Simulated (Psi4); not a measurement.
**O2V (VO2) at UPBE/6-31G(d) (spherical functions, sweep point 6)**

What is the vertical ionisation energy of O2V (VO2) at UPBE/6-31G* (spherical functions, sweep point 6)? 

The results are computed with Psi4 1.11.

## Step 1: The structure to begin with

The species is O2V (3 atoms), typed as a doublet with charge 0. SMILES: `[O]=[V]=[O]`. Geometry: a GFN2-xTB relaxation, a rough one for these elements and not checked as a minimum.

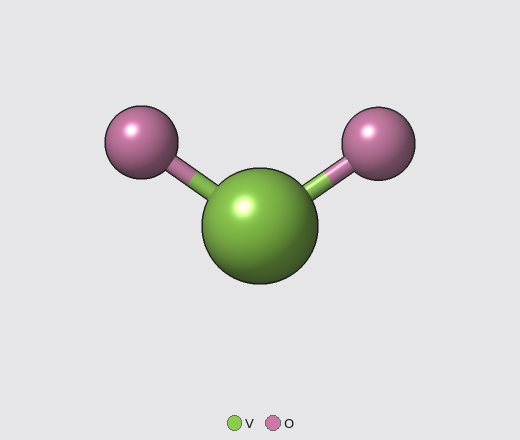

The structure, seen from a chosen angle (vanadium green, oxygen pink).

## Step 2: The energy at UPBE/6-31G(d) (spherical functions, sweep point 6)

calc.py reads:

```python
import psi4

psi4.set_memory('1600 MB')
psi4.set_num_threads(1)
psi4.core.set_output_file('psi4.out', False)

mol = psi4.geometry("""
0 2
V      0.00833369    -0.01086593    -1.10373234
O      2.35609163    -0.03530008     0.57016817
O     -2.36442533     0.04616601     0.53354527
units bohr
symmetry c1
""")

psi4.set_options({
    'basis': '6-31G*',
    'reference': 'uks',
    'puream': True,
    'scf_type': 'pk',
    'dft_radial_points': 99,
    'dft_spherical_points': 590,
    'maxiter': 150,
})

e_tot, wfn = psi4.energy('PBE', molecule=mol, return_wfn=True)
print('E =', round(e_tot, 9))
```

The run is started by

```sh
python calc.py
```

psi4.out:

```text
=> Loading Basis Set <=

    Name: 6-31G*
    Role: ORBITAL
    Keyword: BASIS

         ---------------------------------------------------------
                                   SCF
                              UKS Reference
                        1 Threads,   1525 MiB Core
         ---------------------------------------------------------

  ==> Geometry <==

    Molecular point group: c1
    Full point group: Cs

    Geometry (in Bohr), charge = 0, multiplicity = 2:

[... 134 lines left out ...]
   @UKS iter SAD: -1093.33573646195691   -1.09334e+03   0.00000e+00
[... 3 lines left out ...]
   @UKS iter   4: -1093.74602325395927   -2.98121e-01   1.47767e-02 DIIS/ADIIS
[... 3 lines left out ...]
   @UKS iter   8: -1094.02582333070472   -1.31663e-04   2.99983e-04 DIIS/ADIIS
[... 3 lines left out ...]
   @UKS iter  12: -1094.02596503755831   -3.67129e-08   1.29765e-06 DIIS
[... 11 lines left out ...]
   @S^2 Expected:                7.500000000E-01
[... 44 lines left out ...]
    Final Occupation by Irrep:
[... 12 lines left out ...]
    Two-Electron Energy =                 610.7486463213797379
[... 3 lines left out ...]
    Total Energy =                      -1094.0259650480875280
[... 1 line left out ...]
  UHF NO Occupations:
  HONO-2 :   18  A 1.9992447
  HONO-1 :   19  A 1.9986000
  HONO-0 :   20  A 1.0000000
  LUNO+0 :   21  A 0.0014000
  LUNO+1 :   22  A 0.0007553
  LUNO+2 :   23  A 0.0006307
  LUNO+3 :   24  A 0.0002826

Computation Completed

Properties will be evaluated at   0.000000,   0.000000,   0.000000 [a0]

Properties computed using the SCF density matrix

 Multipole Moments:

 ------------------------------------------------------------------------------------
     Multipole            Electronic (a.u.)      Nuclear  (a.u.)        Total (a.u.)
 ------------------------------------------------------------------------------------

 L = 1.  Multiply by 2.5417464519 to convert [e a0] to [Debye]
 Dipole X            :         -0.0230698            0.0122269           -0.0108430
 Dipole Y            :         -2.9991733            1.5838667           -1.4153066
 Dipole Z            :         -0.0000000            0.0000000           -0.0000000
 Magnitude           :                                                    1.4153481

 ------------------------------------------------------------------------------------

	total time  =         13 seconds =       0.22 minutes
```

On the terminal:

```text
E = -1094.025965048
```

It took 15 s on 1 thread of Intel Xeon Platinum 8259CL at 2.50GHz (Skylake/Cascade Lake), shared host; peak memory 0.51 GiB.

## Step 3: The singlet cation at the same level

run.py reads:

```python
import psi4

psi4.set_memory('1600 MB')
psi4.set_num_threads(1)
psi4.set_output_file('o2v.out', False)

molecule = psi4.geometry("""
1 1
V      0.00833369    -0.01086593    -1.10373234
O      2.35609163    -0.03530008     0.57016817
O     -2.36442533     0.04616601     0.53354527
units au
symmetry c1
""")

psi4.set_options({
    'basis': '6-31G*',
    'puream': True,
    'scf_type': 'pk',
    'dft_radial_points': 99,
    'dft_spherical_points': 590,
})

E, wfn = psi4.energy('PBE', return_wfn=True)
print(f'total energy {E:.8f} hartree = {E * 27.211386:.5f} eV')
for k, v in sorted(psi4.core.scalar_variables().items()):
    print(f'{k:45s} {v:18.10f}')
```

The run is started by

```sh
python run.py
```

o2v.out:

```text
Psi4 1.11 release

   => Loading Basis Set <=

    Name: 6-31G*
    Role: ORBITAL
    Keyword: BASIS

         ---------------------------------------------------------
                                   SCF
                              RKS Reference
                        1 Threads,   1525 MiB Core
         ---------------------------------------------------------

  ==> Geometry <==

    Molecular point group: c1
    Full point group: Cs

    Geometry (in Bohr), charge = 1, multiplicity = 1:

[... 135 lines left out ...]
   @RKS iter   1: -1093.41868163961590   -8.29452e-02   1.57918e-02 ADIIS/DIIS
[... 3 lines left out ...]
   @RKS iter   5: -1093.73869196577630   -9.59798e-02   3.74429e-04 ADIIS/DIIS
[... 3 lines left out ...]
   @RKS iter   9: -1093.73887644029219   -1.29592e-05   3.67780e-06 DIIS
[... 31 lines left out ...]
    Final Occupation by Irrep:
[... 11 lines left out ...]
    Two-Electron Energy =                 599.2040797194304105
[... 3 lines left out ...]
    Total Energy =                      -1093.7388764577219717
[... 1 line left out ...]
Computation Completed

Properties will be evaluated at   0.000000,   0.000000,   0.000000 [a0]

Properties computed using the SCF density matrix

 Multipole Moments:

 ------------------------------------------------------------------------------------
     Multipole            Electronic (a.u.)      Nuclear  (a.u.)        Total (a.u.)
 ------------------------------------------------------------------------------------

 L = 1.  Multiply by 2.5417464519 to convert [e a0] to [Debye]
 Dipole X            :         -0.0265785            0.0122269           -0.0143517
 Dipole Y            :         -3.4493379            1.5838667           -1.8654712
 Dipole Z            :         -0.0000000            0.0000000           -0.0000000
 Magnitude           :                                                    1.8655264

 ------------------------------------------------------------------------------------

	total time  =          6 seconds =       0.10 minutes
```

On the terminal:

```text
total energy -1093.73887646 hartree = -29762.15075 eV
CURRENT ENERGY                                  -1093.7388764577
CURRENT REFERENCE ENERGY                        -1093.7388764577
DD SOLVATION ENERGY                                 0.0000000000
DFT FUNCTIONAL TOTAL ENERGY                     -1093.7388764577
DFT TOTAL ENERGY                                -1093.7388764577
DFT VV10 ENERGY                                     0.0000000000
DFT XC ENERGY                                     -61.8008579520
GRID ELECTRONS ALPHA                               19.0000002263
GRID ELECTRONS BETA                                19.0000002263
GRID ELECTRONS TOTAL                               38.0000004526
NUCLEAR REPULSION ENERGY                          141.1808592440
ONE-ELECTRON ENERGY                             -1772.3229574692
PCM POLARIZATION ENERGY                             0.0000000000
PE ENERGY                                           0.0000000000
SCF ITERATION ENERGY                            -1093.7388764577
SCF ITERATIONS                                     11.0000000000
SCF TOTAL ENERGY                                -1093.7388764577
TWO-ELECTRON ENERGY                               599.2040797194
XC GRID RADIAL POINTS                              99.0000000000
XC GRID SPHERICAL POINTS                          590.0000000000
XC GRID TOTAL POINTS                           169961.0000000000
```

Wall time 7.8 s (1 thread of Intel Xeon Platinum 8259CL at 2.50GHz (Skylake/Cascade Lake), shared host); peak memory 0.51 GiB.

## Step 4: Outcome

At UPBE/6-31G* (spherical functions, sweep point 6):

| quantity | value |
| --- | --- |
| doublet O2V: total energy | -1094.02597 Eh |
| doublet O2V: dipole moment | 3.60 D |
| doublet O2V: HOMO energy (highest over α and β) | -4.51 eV |
| doublet O2V: LUMO energy (lowest over α and β) | -3.87 eV |
| doublet O2V: ⟨S²⟩ | 0.757 |
| singlet cation: total energy | -1093.73888 Eh |
| singlet cation: HOMO energy | -14.26 eV |
| singlet cation: LUMO energy | -11.60 eV |
| singlet cation: HOMO–LUMO gap | 2.66 eV |
| vertical ionisation energy (to the singlet cation) | 7.812 eV |

What this shows: Removing an electron at fixed nuclei costs 7.81 eV (754 kJ/mol). −ε(HOMO) before ionisation, 4.51 eV, is 3.30 eV below this ionisation energy.
